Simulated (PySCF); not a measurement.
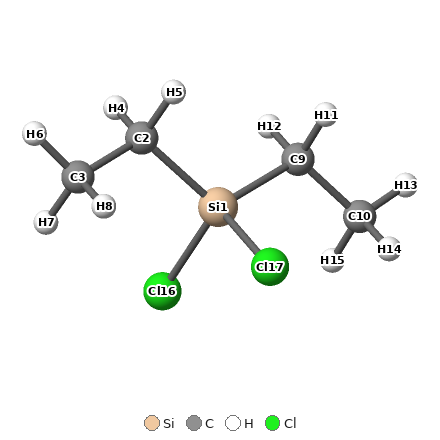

C₄H₁₀Cl₂Si (SiEt2Cl2), SMILES CC[Si](Cl)(Cl)CC. Vertical core-electron binding energies by ΔSCF (SCAN, pcX-2 on the ionised atom, pcseg-1 elsewhere, spin-free X2C; PySCF 2.14.0, at a PBE0-D3(BJ)/def2-SVP geometry (no frequency check)), gas phase, against the vacuum level. One atom of each kind was ionised; within a panel, areas follow the number of like atoms and 2j + 1 (2p levels are split by first-order spin-orbit coupling, an approximation), Gaussians of 0.4 eV full width. Only the regions named are shown.

Question: Predict the Si 2p photoelectron lines.

Answer:
```tsv
level	atoms	binding energy (eV)
Si 2p1/2	Si1	108.5
Si 2p3/2	Si1	107.9
```

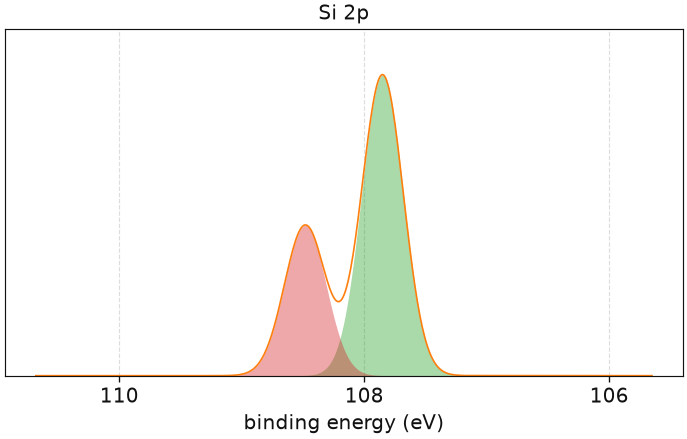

Caveats: one conformer of a flexible molecule.

Timing: the PySCF run behind this (17 atoms in its input) needed 2 min of wall time on one thread of Arm Neoverse N1, with a peak memory of 0.8 GiB. The host was shared with other jobs, which can slow a run.
